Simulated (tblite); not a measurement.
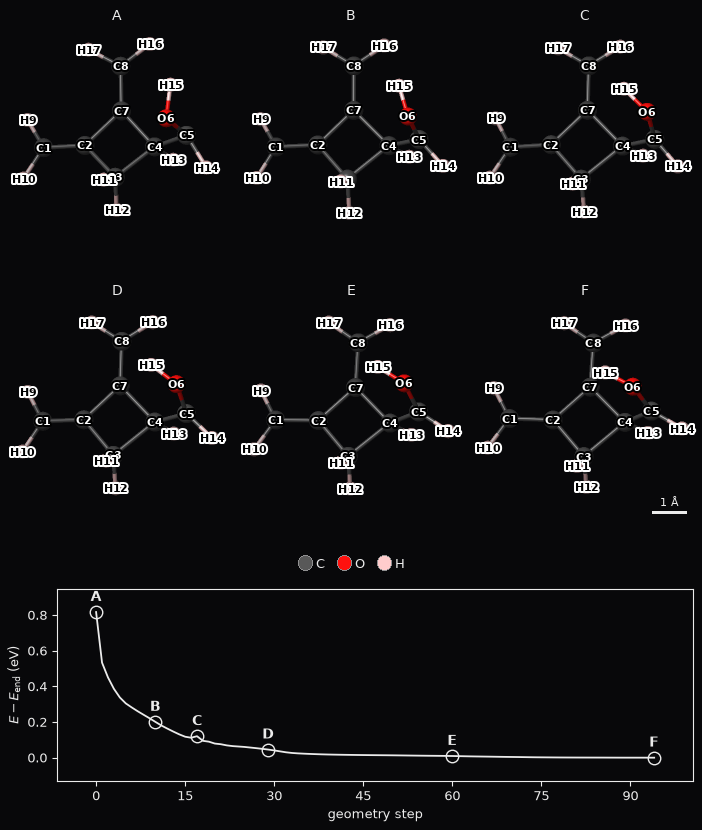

Frames of a relaxation of C₇H₉O (multiplicity 2), marked on the history of the run. A ball-and-stick model, seen at a tilt.

Theory: tblite 0.8.0, GFN2-xTB geometry optimisation, gas phase. 

Describe the path.

Answer. The atom that moves furthest after the best rigid fit is H15 (1.09 Å). By element the largest moves are H 1.09 Å, C 0.29 Å, O 0.20 Å. Some distances before and after: C3–C4 1.498 → 1.580 Å, C5–H14 1.135 → 1.074 Å, C4–C7 1.489 → 1.523 Å, C4–C5 1.496 → 1.466 Å. Among the angles between lasting bonds that change: C4–C5–H14 105.6° → 123.0°, C2–C3–H12 107.9° → 115.5°, C4–C7–C8 139.1° → 132.5°. The energy falls by 0.817 eV in 94 geometry steps. Cost: 0.48 s on 1 thread of Arm Neoverse V2 (shared host). From step 0 to 10: O6 moves most (0.24 Å), energy −0.616 eV. From step 10 to 17: H15 moves most (0.31 Å), energy −0.080 eV. From step 17 to 29: H15 moves most (0.17 Å), energy −0.075 eV. From step 29 to 60: H15 moves most (0.24 Å), energy −0.036 eV. From step 60 to 94: H15 moves most (0.26 Å), energy −0.009 eV.
